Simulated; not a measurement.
**Molecular dynamics, with input and output: BPH$_{4}$ClF (part 1 of 4)**

- system: BPH$_{4}$ClF
- method: RKS PBE0-D4/6-31G*

It belongs to a series of runs on one base structure; here: dynamics from the highest image of the converged band.

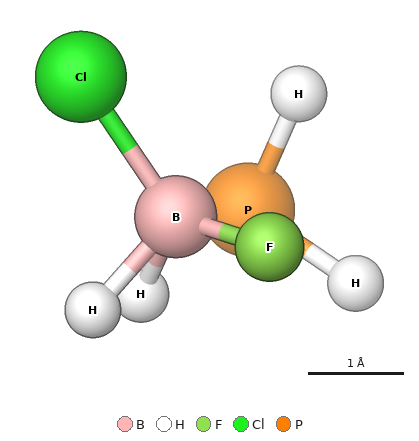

Fig. 1: The starting structure (ball-and-stick view, seen at a tilt). Bond lengths as drawn: B–Cl 1.80 Å, B–F 1.35 Å, B–H 1.29 to 1.31 Å and H–P 1.42 Å.

Input file
```yaml
crystal:
  periodic: [false, false, false]
  atoms:
    - { symbol: B, position_ang: [-0.08315, -0.362202, 0.155762] }
    - { symbol: H, position_ang: [-0.080397, 0.385695, 1.234685] }
    - { symbol: F, position_ang: [1.113138, -0.257756, -0.455178] }
    - { symbol: Cl, position_ang: [-1.595028, 0.098451, -0.698898] }
    - { symbol: P, position_ang: [-0.370901, -2.381797, 0.940165] }
    - { symbol: H, position_ang: [-0.588575, -2.645134, -0.435036] }
    - { symbol: H, position_ang: [1.026373, -2.631709, 0.884867] }
    - { symbol: H, position_ang: [-0.168161, -0.633646, 1.411734] }
basis:
  gaussian: { orbitals: "6-31G*" }
hamiltonian:
  xc: pbe0
  dispersion: d4
md:
  timestep: 0.5
  n_steps: 200
  ensemble: nve
  temperature: 100.0
  initial_velocities: maxwell_boltzmann
  seed: 6082
```

Run on 1 thread of Arm Neoverse V1, 24 GiB of memory available, shared host.

Launched with:
```bash
dft run input.yaml --threads 1 --pin off --max-ram 2048MiB --backend cpu --events-out ev --progress --plain --runs-dir out
```

What the program printed
```
Engine: dft, aarch64-unknown-linux-gnu
Functional definition: PBE0
  parameter a = 0.25
  parameter kappa = 0.804
  parameter beta = 0.06672455060314922
  exchange = (1 - a)*pbe_x(kappa = kappa, mu = beta*pi^2/3) + a*exact_x
  correlation = pbe_c(beta = beta)
802 factors; integrals over basis functions are off by at most 7.4e-4 eV
mean field evaluation 1: about -25256.5281 eV, gradient 2.4e1 eV
mean field evaluation 2: about -25255.9511 eV, gradient 3.3e1 eV
mean field evaluation 4: about -25257.5729 eV, gradient 6.5e-1 eV
mean field evaluation 8: about -25257.5924 eV, gradient 6.4e-2 eV
mean field evaluation 16: about -25257.5925 eV, gradient 4.3e-5 eV
mean field -25257.59245445 eV, -928.1994024901 hartree, gradient 4.3e-5 eV, S^2 0.000000; 0 other end points of the search recorded, 0 dependent functions left out
the calculation of the forces begins
reference -25257.59247481 eV, -928.1994032383 hartree; 25, 25 occupied and 51, 51 virtual orbitals, 802 factors
md step     0: t =     0.00 fs  T =   100.0 K  F+E_penalty+E_count = -25257.73976582 eV  E_kin = 0.077556 eV  conserved = -25257.66220982 eV  (25 SCF iters)
these checks for a lower state are left out or cut short: starts, cluster_reference, orbital_swaps, neighbouring_geometries, increment
802 factors; integrals over basis functions are off by at most 7.5e-4 eV
mean field -25257.59089317 eV, -928.1993451141 hartree, gradient 2.3e-5 eV, S^2 0.000000; 0 other end points of the search recorded, 0 dependent functions left out
the calculation of the forces begins
reference -25257.59091352 eV, -928.1993458620 hartree; 25, 25 occupied and 51, 51 virtual orbitals, 802 factors
md step     1: t =     0.50 fs  T =    97.9 K  F+E_penalty+E_count = -25257.73815299 eV  E_kin = 0.075962 eV  conserved = -25257.66219056 eV  (23 SCF iters)
[... from here on the SCF iterations and repeated set-up lines of each step are left out, up to the last step ...]
md step     2: t =     1.00 fs  T =    92.3 K  F+E_penalty+E_count = -25257.73375910 eV  E_kin = 0.071615 eV  conserved = -25257.66214361 eV  (23 SCF iters)
md step     3: t =     1.50 fs  T =    84.1 K  F+E_penalty+E_count = -25257.72732087 eV  E_kin = 0.065242 eV  conserved = -25257.66207848 eV  (23 SCF iters)
md step     4: t =     2.00 fs  T =    74.6 K  F+E_penalty+E_count = -25257.71986247 eV  E_kin = 0.057855 eV  conserved = -25257.66200760 eV  (23 SCF iters)
md step     5: t =     2.50 fs  T =    65.2 K  F+E_penalty+E_count = -25257.71250261 eV  E_kin = 0.050560 eV  conserved = -25257.66194308 eV  (23 SCF iters)
md step     6: t =     3.00 fs  T =    57.2 K  F+E_penalty+E_count = -25257.70626368 eV  E_kin = 0.044369 eV  conserved = -25257.66189491 eV  (23 SCF iters)
md step     7: t =     3.50 fs  T =    51.6 K  F+E_penalty+E_count = -25257.70191127 eV  E_kin = 0.040041 eV  conserved = -25257.66186983 eV  (23 SCF iters)
md step     8: t =     4.00 fs  T =    49.0 K  F+E_penalty+E_count = -25257.69984546 eV  E_kin = 0.037975 eV  conserved = -25257.66187047 eV  (23 SCF iters)
md step     9: t =     4.50 fs  T =    49.2 K  F+E_penalty+E_count = -25257.70005779 eV  E_kin = 0.038163 eV  conserved = -25257.66189503 eV  (23 SCF iters)
md step    10: t =     5.00 fs  T =    51.9 K  F+E_penalty+E_count = -25257.70215859 eV  E_kin = 0.040221 eV  conserved = -25257.66193788 eV  (23 SCF iters)
md step    11: t =     5.50 fs  T =    56.1 K  F+E_penalty+E_count = -25257.70546959 eV  E_kin = 0.043480 eV  conserved = -25257.66199004 eV  (23 SCF iters)
md step    12: t =     6.00 fs  T =    60.8 K  F+E_penalty+E_count = -25257.70916879 eV  E_kin = 0.047129 eV  conserved = -25257.66203960 eV  (23 SCF iters)
md step    13: t =     6.50 fs  T =    65.0 K  F+E_penalty+E_count = -25257.71247254 eV  E_kin = 0.050396 eV  conserved = -25257.66207604 eV  (23 SCF iters)
md step    14: t =     7.00 fs  T =    68.0 K  F+E_penalty+E_count = -25257.71481814 eV  E_kin = 0.052730 eV  conserved = -25257.66208820 eV  (23 SCF iters)
md step    15: t =     7.50 fs  T =    69.6 K  F+E_penalty+E_count = -25257.71603003 eV  E_kin = 0.053960 eV  conserved = -25257.66206998 eV  (23 SCF iters)
md step    16: t =     8.00 fs  T =    70.1 K  F+E_penalty+E_count = -25257.71641915 eV  E_kin = 0.054400 eV  conserved = -25257.66201950 eV  (23 SCF iters)
md step    17: t =     8.50 fs  T =    70.7 K  F+E_penalty+E_count = -25257.71679487 eV  E_kin = 0.054851 eV  conserved = -25257.66194405 eV  (24 SCF iters)
md step    18: t =     9.00 fs  T =    72.8 K  F+E_penalty+E_count = -25257.71835604 eV  E_kin = 0.056499 eV  conserved = -25257.66185699 eV  (24 SCF iters)
md step    19: t =     9.50 fs  T =    78.3 K  F+E_penalty+E_count = -25257.72247860 eV  E_kin = 0.060702 eV  conserved = -25257.66177611 eV  (24 SCF iters)
md step    20: t =    10.00 fs  T =    88.6 K  F+E_penalty+E_count = -25257.73043960 eV  E_kin = 0.068721 eV  conserved = -25257.66171822 eV  (24 SCF iters)
md step    21: t =    10.50 fs  T =   105.0 K  F+E_penalty+E_count = -25257.74315740 eV  E_kin = 0.081463 eV  conserved = -25257.66169391 eV  (26 SCF iters)
md step    22: t =    11.00 fs  T =   128.1 K  F+E_penalty+E_count = -25257.76103069 eV  E_kin = 0.099327 eV  conserved = -25257.66170395 eV  (29 SCF iters)
md step    23: t =    11.50 fs  T =   157.6 K  F+E_penalty+E_count = -25257.78393009 eV  E_kin = 0.122191 eV  conserved = -25257.66173933 eV  (29 SCF iters)
md step    24: t =    12.00 fs  T =   192.8 K  F+E_penalty+E_count = -25257.81133913 eV  E_kin = 0.149553 eV  conserved = -25257.66178607 eV  (29 SCF iters)
md step    25: t =    12.50 fs  T =   233.1 K  F+E_penalty+E_count = -25257.84257955 eV  E_kin = 0.180749 eV  conserved = -25257.66183031 eV  (29 SCF iters, 3 dispersion substeps)
md step    26: t =    13.00 fs  T =   277.4 K  F+E_penalty+E_count = -25257.87702991 eV  E_kin = 0.215164 eV  conserved = -25257.66186585 eV  (29 SCF iters, 3 dispersion substeps)
md step    27: t =    13.50 fs  T =   325.4 K  F+E_penalty+E_count = -25257.91424072 eV  E_kin = 0.252344 eV  conserved = -25257.66189664 eV  (29 SCF iters, 3 dispersion substeps)
md step    28: t =    14.00 fs  T =   376.4 K  F+E_penalty+E_count = -25257.95389302 eV  E_kin = 0.291953 eV  conserved = -25257.66194017 eV  (28 SCF iters, 3 dispersion substeps)
md step    29: t =    14.50 fs  T =   430.1 K  F+E_penalty+E_count = -25257.99557500 eV  E_kin = 0.333554 eV  conserved = -25257.66202127 eV  (28 SCF iters, 3 dispersion substeps)
md step    30: t =    15.00 fs  T =   485.1 K  F+E_penalty+E_count = -25258.03842437 eV  E_kin = 0.376253 eV  conserved = -25257.66217104 eV  (28 SCF iters, 3 dispersion substeps)
md step    31: t =    15.50 fs  T =   539.3 K  F+E_penalty+E_count = -25258.08070783 eV  E_kin = 0.418293 eV  conserved = -25257.66241453 eV  (28 SCF iters, 3 dispersion substeps)
md step    32: t =    16.00 fs  T =   588.9 K  F+E_penalty+E_count = -25258.11950050 eV  E_kin = 0.456747 eV  conserved = -25257.66275356 eV  (28 SCF iters, 3 dispersion substeps)
md step    33: t =    16.50 fs  T =   628.7 K  F+E_penalty+E_count = -25258.15071440 eV  E_kin = 0.487568 eV  conserved = -25257.66314616 eV  (28 SCF iters, 3 dispersion substeps)
md step    34: t =    17.00 fs  T =   652.8 K  F+E_penalty+E_count = -25258.16979789 eV  E_kin = 0.506313 eV  conserved = -25257.66348458 eV  (28 SCF iters, 3 dispersion substeps)
md step    35: t =    17.50 fs  T =   657.3 K  F+E_penalty+E_count = -25258.17337265 eV  E_kin = 0.509772 eV  conserved = -25257.66360103 eV  (28 SCF iters, 3 dispersion substeps)
md step    36: t =    18.00 fs  T =   642.6 K  F+E_penalty+E_count = -25258.16167514 eV  E_kin = 0.498351 eV  conserved = -25257.66332460 eV  (28 SCF iters, 3 dispersion substeps)
md step    37: t =    18.50 fs  T =   616.7 K  F+E_penalty+E_count = -25258.14089866 eV  E_kin = 0.478294 eV  conserved = -25257.66260428 eV  (28 SCF iters, 3 dispersion substeps)
md step    38: t =    19.00 fs  T =   595.6 K  F+E_penalty+E_count = -25258.12357900 eV  E_kin = 0.461940 eV  conserved = -25257.66163910 eV  (28 SCF iters, 3 dispersion substeps)
md step    39: t =    19.50 fs  T =   598.7 K  F+E_penalty+E_count = -25258.12515913 eV  E_kin = 0.464297 eV  conserved = -25257.66086229 eV  (28 SCF iters, 3 dispersion substeps)
md step    40: t =    20.00 fs  T =   640.6 K  F+E_penalty+E_count = -25258.15749499 eV  E_kin = 0.496786 eV  conserved = -25257.66070880 eV  (26 SCF iters, 3 dispersion substeps)
md step    41: t =    20.50 fs  T =   724.0 K  F+E_penalty+E_count = -25258.22283021 eV  E_kin = 0.561518 eV  conserved = -25257.66131241 eV  (28 SCF iters, 3 dispersion substeps)
md step    42: t =    21.00 fs  T =   837.5 K  F+E_penalty+E_count = -25258.31189382 eV  E_kin = 0.649516 eV  conserved = -25257.66237795 eV  (28 SCF iters, 3 dispersion substeps)
md step    43: t =    21.50 fs  T =   960.1 K  F+E_penalty+E_count = -25258.40806163 eV  E_kin = 0.744652 eV  conserved = -25257.66340939 eV  (28 SCF iters, 3 dispersion substeps)
md step    44: t =    22.00 fs  T =  1071.0 K  F+E_penalty+E_count = -25258.49469139 eV  E_kin = 0.830654 eV  conserved = -25257.66403770 eV  (28 SCF iters, 3 dispersion substeps)
md step    45: t =    22.50 fs  T =  1156.1 K  F+E_penalty+E_count = -25258.56082920 eV  E_kin = 0.896656 eV  conserved = -25257.66417300 eV  (28 SCF iters, 3 dispersion substeps)
md step    46: t =    23.00 fs  T =  1210.7 K  F+E_penalty+E_count = -25258.60291968 eV  E_kin = 0.938985 eV  conserved = -25257.66393507 eV  (28 SCF iters, 3 dispersion substeps)
md step    47: t =    23.50 fs  T =  1237.5 K  F+E_penalty+E_count = -25258.62329797 eV  E_kin = 0.959784 eV  conserved = -25257.66351386 eV  (28 SCF iters, 3 dispersion substeps)
md step    48: t =    24.00 fs  T =  1243.5 K  F+E_penalty+E_count = -25258.62746954 eV  E_kin = 0.964404 eV  conserved = -25257.66306534 eV  (28 SCF iters, 3 dispersion substeps)
md step    49: t =    24.50 fs  T =  1236.6 K  F+E_penalty+E_count = -25258.62174733 eV  E_kin = 0.959073 eV  conserved = -25257.66267448 eV  (28 SCF iters, 3 dispersion substeps)
md step    50: t =    25.00 fs  T =  1224.3 K  F+E_penalty+E_count = -25258.61186603 eV  E_kin = 0.949499 eV  conserved = -25257.66236706 eV  (28 SCF iters, 3 dispersion substeps)
md step    51: t =    25.50 fs  T =  1212.5 K  F+E_penalty+E_count = -25258.60248527 eV  E_kin = 0.940352 eV  conserved = -25257.66213362 eV  (28 SCF iters, 3 dispersion substeps)
md step    52: t =    26.00 fs  T =  1205.9 K  F+E_penalty+E_count = -25258.59722604 eV  E_kin = 0.935268 eV  conserved = -25257.66195782 eV  (28 SCF iters, 3 dispersion substeps)
md step    53: t =    26.50 fs  T =  1208.2 K  F+E_penalty+E_count = -25258.59886570 eV  E_kin = 0.937038 eV  conserved = -25257.66182808 eV  (28 SCF iters, 3 dispersion substeps)
md step    54: t =    27.00 fs  T =  1222.0 K  F+E_penalty+E_count = -25258.60947199 eV  E_kin = 0.947728 eV  conserved = -25257.66174413 eV  (28 SCF iters, 3 dispersion substeps)
md step    55: t =    27.50 fs  T =  1249.0 K  F+E_penalty+E_count = -25258.63037932 eV  E_kin = 0.968661 eV  conserved = -25257.66171824 eV  (28 SCF iters, 3 dispersion substeps)
md step    56: t =    28.00 fs  T =  1289.7 K  F+E_penalty+E_count = -25258.66200809 eV  E_kin = 1.000240 eV  conserved = -25257.66176806 eV  (28 SCF iters, 3 dispersion substeps)
md step    57: t =    28.50 fs  T =  1343.1 K  F+E_penalty+E_count = -25258.70359654 eV  E_kin = 1.041683 eV  conserved = -25257.66191326 eV  (28 SCF iters, 3 dispersion substeps)
md step    58: t =    29.00 fs  T =  1406.4 K  F+E_penalty+E_count = -25258.75291899 eV  E_kin = 1.090751 eV  conserved = -25257.66216774 eV  (28 SCF iters, 3 dispersion substeps)
md step    59: t =    29.50 fs  T =  1474.5 K  F+E_penalty+E_count = -25258.80609560 eV  E_kin = 1.143562 eV  conserved = -25257.66253402 eV  (26 SCF iters, 3 dispersion substeps)
md step    60: t =    30.00 fs  T =  1540.3 K  F+E_penalty+E_count = -25258.85760716 eV  E_kin = 1.194614 eV  conserved = -25257.66299332 eV  (28 SCF iters, 3 dispersion substeps)
md step    61: t =    30.50 fs  T =  1595.2 K  F+E_penalty+E_count = -25258.90066373 eV  E_kin = 1.237169 eV  conserved = -25257.66349495 eV  (28 SCF iters, 3 dispersion substeps)
md step    62: t =    31.00 fs  T =  1630.0 K  F+E_penalty+E_count = -25258.92808824 eV  E_kin = 1.264146 eV  conserved = -25257.66394223 eV  (28 SCF iters, 3 dispersion substeps)
md step    63: t =    31.50 fs  T =  1637.1 K  F+E_penalty+E_count = -25258.93387047 eV  E_kin = 1.269678 eV  conserved = -25257.66419245 eV  (28 SCF iters, 3 dispersion substeps)
md step    64: t =    32.00 fs  T =  1613.4 K  F+E_penalty+E_count = -25258.91535974 eV  E_kin = 1.251278 eV  conserved = -25257.66408147 eV  (28 SCF iters, 3 dispersion substeps)
md step    65: t =    32.50 fs  T =  1562.9 K  F+E_penalty+E_count = -25258.87564006 eV  E_kin = 1.212139 eV  conserved = -25257.66350110 eV  (29 SCF iters, 3 dispersion substeps)
md step    66: t =    33.00 fs  T =  1498.8 K  F+E_penalty+E_count = -25258.82490719 eV  E_kin = 1.162388 eV  conserved = -25257.66251870 eV  (29 SCF iters, 3 dispersion substeps)
md step    67: t =    33.50 fs  T =  1441.1 K  F+E_penalty+E_count = -25258.77912220 eV  E_kin = 1.117666 eV  conserved = -25257.66145629 eV  (29 SCF iters, 3 dispersion substeps)
md step    68: t =    34.00 fs  T =  1410.8 K  F+E_penalty+E_count = -25258.75495359 eV  E_kin = 1.094158 eV  conserved = -25257.66079582 eV  (29 SCF iters, 3 dispersion substeps)
md step    69: t =    34.50 fs  T =  1420.6 K  F+E_penalty+E_count = -25258.76260774 eV  E_kin = 1.101727 eV  conserved = -25257.66088094 eV  (29 SCF iters, 3 dispersion substeps)
md step    70: t =    35.00 fs  T =  1468.8 K  F+E_penalty+E_count = -25258.80082194 eV  E_kin = 1.139165 eV  conserved = -25257.66165682 eV  (29 SCF iters, 3 dispersion substeps)
md step    71: t =    35.50 fs  T =  1540.8 K  F+E_penalty+E_count = -25258.85766489 eV  E_kin = 1.194955 eV  conserved = -25257.66271026 eV  (29 SCF iters, 3 dispersion substeps)
md step    72: t =    36.00 fs  T =  1615.6 K  F+E_penalty+E_count = -25258.91656365 eV  E_kin = 1.252987 eV  conserved = -25257.66357633 eV  (29 SCF iters, 3 dispersion substeps)
md step    73: t =    36.50 fs  T =  1675.3 K  F+E_penalty+E_count = -25258.96327217 eV  E_kin = 1.299268 eV  conserved = -25257.66400401 eV  (29 SCF iters, 3 dispersion substeps)
md step    74: t =    37.00 fs  T =  1709.6 K  F+E_penalty+E_count = -25258.98989192 eV  E_kin = 1.325892 eV  conserved = -25257.66399971 eV  (29 SCF iters, 3 dispersion substeps)
md step    75: t =    37.50 fs  T =  1716.7 K  F+E_penalty+E_count = -25258.99513290 eV  E_kin = 1.331425 eV  conserved = -25257.66370772 eV  (29 SCF iters, 3 dispersion substeps)
md step    76: t =    38.00 fs  T =  1700.8 K  F+E_penalty+E_count = -25258.98236144 eV  E_kin = 1.319072 eV  conserved = -25257.66328955 eV  (28 SCF iters, 3 dispersion substeps)
md step    77: t =    38.50 fs  T =  1669.0 K  F+E_penalty+E_count = -25258.95723699 eV  E_kin = 1.294379 eV  conserved = -25257.66285823 eV  (28 SCF iters, 3 dispersion substeps)
md step    78: t =    39.00 fs  T =  1629.1 K  F+E_penalty+E_count = -25258.92594716 eV  E_kin = 1.263474 eV  conserved = -25257.66247289 eV  (24 SCF iters, 3 dispersion substeps)
md step    79: t =    39.50 fs  T =  1588.6 K  F+E_penalty+E_count = -25258.89421143 eV  E_kin = 1.232055 eV  conserved = -25257.66215603 eV  (28 SCF iters, 3 dispersion substeps)
md step    80: t =    40.00 fs  T =  1553.6 K  F+E_penalty+E_count = -25258.86683624 eV  E_kin = 1.204923 eV  conserved = -25257.66191372 eV  (28 SCF iters, 3 dispersion substeps)
md step    81: t =    40.50 fs  T =  1529.0 K  F+E_penalty+E_count = -25258.84755240 eV  E_kin = 1.185806 eV  conserved = -25257.66174591 eV  (28 SCF iters, 3 dispersion substeps)
md step    82: t =    41.00 fs  T =  1518.0 K  F+E_penalty+E_count = -25258.83896788 eV  E_kin = 1.177317 eV  conserved = -25257.66165106 eV  (28 SCF iters, 3 dispersion substeps)
md step    83: t =    41.50 fs  T =  1522.7 K  F+E_penalty+E_count = -25258.84255695 eV  E_kin = 1.180929 eV  conserved = -25257.66162786 eV  (28 SCF iters, 3 dispersion substeps)
md step    84: t =    42.00 fs  T =  1543.4 K  F+E_penalty+E_count = -25258.85865863 eV  E_kin = 1.196981 eV  conserved = -25257.66167739 eV  (28 SCF iters, 3 dispersion substeps)
md step    85: t =    42.50 fs  T =  1579.1 K  F+E_penalty+E_count = -25258.88646289 eV  E_kin = 1.224661 eV  conserved = -25257.66180218 eV  (28 SCF iters, 3 dispersion substeps)
md step    86: t =    43.00 fs  T =  1627.2 K  F+E_penalty+E_count = -25258.92397219 eV  E_kin = 1.261962 eV  conserved = -25257.66201056 eV  (28 SCF iters, 3 dispersion substeps)
md step    87: t =    43.50 fs  T =  1683.4 K  F+E_penalty+E_count = -25258.96790865 eV  E_kin = 1.305595 eV  conserved = -25257.66231364 eV  (28 SCF iters, 3 dispersion substeps)
md step    88: t =    44.00 fs  T =  1741.8 K  F+E_penalty+E_count = -25259.01359625 eV  E_kin = 1.350877 eV  conserved = -25257.66271972 eV  (28 SCF iters, 3 dispersion substeps)
md step    89: t =    44.50 fs  T =  1794.5 K  F+E_penalty+E_count = -25259.05492935 eV  E_kin = 1.391714 eV  conserved = -25257.66321539 eV  (28 SCF iters, 3 dispersion substeps)
md step    90: t =    45.00 fs  T =  1832.2 K  F+E_penalty+E_count = -25259.08470337 eV  E_kin = 1.420966 eV  conserved = -25257.66373732 eV  (28 SCF iters, 3 dispersion substeps)
md step    91: t =    45.50 fs  T =  1845.8 K  F+E_penalty+E_count = -25259.09571030 eV  E_kin = 1.431564 eV  conserved = -25257.66414659 eV  (28 SCF iters, 3 dispersion substeps)
md step    92: t =    46.00 fs  T =  1829.2 K  F+E_penalty+E_count = -25259.08291276 eV  E_kin = 1.418673 eV  conserved = -25257.66423955 eV  (28 SCF iters, 3 dispersion substeps)
md step    93: t =    46.50 fs  T =  1782.8 K  F+E_penalty+E_count = -25259.04646517 eV  E_kin = 1.382641 eV  conserved = -25257.66382417 eV  (28 SCF iters, 3 dispersion substeps)
md step    94: t =    47.00 fs  T =  1716.8 K  F+E_penalty+E_count = -25258.99433177 eV  E_kin = 1.331453 eV  conserved = -25257.66287836 eV  (28 SCF iters, 3 dispersion substeps)
md step    95: t =    47.50 fs  T =  1651.1 K  F+E_penalty+E_count = -25258.94220109 eV  E_kin = 1.280508 eV  conserved = -25257.66169290 eV  (28 SCF iters, 3 dispersion substeps)
md step    96: t =    48.00 fs  T =  1609.2 K  F+E_penalty+E_count = -25258.90882805 eV  E_kin = 1.248017 eV  conserved = -25257.66081070 eV  (25 SCF iters, 3 dispersion substeps)
md step    97: t =    48.50 fs  T =  1608.1 K  F+E_penalty+E_count = -25258.90790617 eV  E_kin = 1.247207 eV  conserved = -25257.66069894 eV  (28 SCF iters, 3 dispersion substeps)
md step    98: t =    49.00 fs  T =  1650.2 K  F+E_penalty+E_count = -25258.94123510 eV  E_kin = 1.279838 eV  conserved = -25257.66139690 eV  (28 SCF iters, 3 dispersion substeps)
md step    99: t =    49.50 fs  T =  1722.1 K  F+E_penalty+E_count = -25258.99811158 eV  E_kin = 1.335611 eV  conserved = -25257.66250064 eV  (28 SCF iters, 3 dispersion substeps)
md step   100: t =    50.00 fs  T =  1802.2 K  F+E_penalty+E_count = -25259.06119085 eV  E_kin = 1.397702 eV  conserved = -25257.66348881 eV  (28 SCF iters, 3 dispersion substeps)
md step   101: t =    50.50 fs  T =  1869.9 K  F+E_penalty+E_count = -25259.11426790 eV  E_kin = 1.450220 eV  conserved = -25257.66404748 eV  (28 SCF iters, 3 dispersion substeps)
```

The PBE0-D4/6-31G* dynamics run behind this (8 atoms in its input) took 11 min (wall time) on one thread of Arm Neoverse V1. The machine was shared with other jobs. The program was a development build.
